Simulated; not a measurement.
# The band structure of 1T-CdF₂ monolayer in an electric field

1T-CdF₂ monolayer, a = 3.531 Å in the plane. Computed with PBE (a plane-wave cutoff of 420 eV and 18 × 18 × 1 k-points). The field stands at right angles to the layer. Each panel has its zero at its own valence-band top.

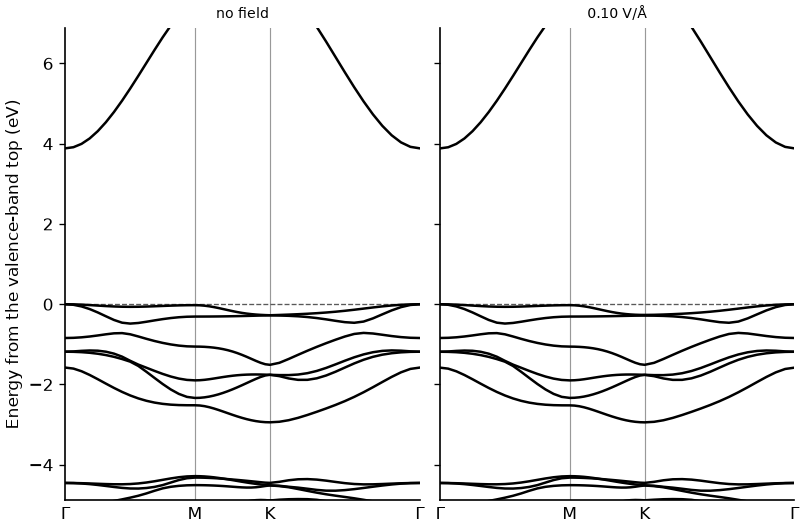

```
   field  gap on the path (eV)  smallest vertical gap (eV)  valence top  conduction bottom
no field                  3.88                        3.88            Γ                  Γ
0.10 V/Å                  3.88                        3.88            Γ                  Γ
```

The gap on this path changes by less than 0.01 eV. Gaps from PBE tend to fall short of measured ones, often by a third or more. Spin–orbit coupling isn't included.

What the underlying runs cost (PBE-D4, CdF2, 3 atoms, k-mesh 18×18×1, cutoff 420 eV), all on 2 threads of Arm Neoverse V2, shared host:

| run | wall time |
| --- | --- |
| SCF, bands and DOS | 24 s |
| SCF and bands | 16 s |
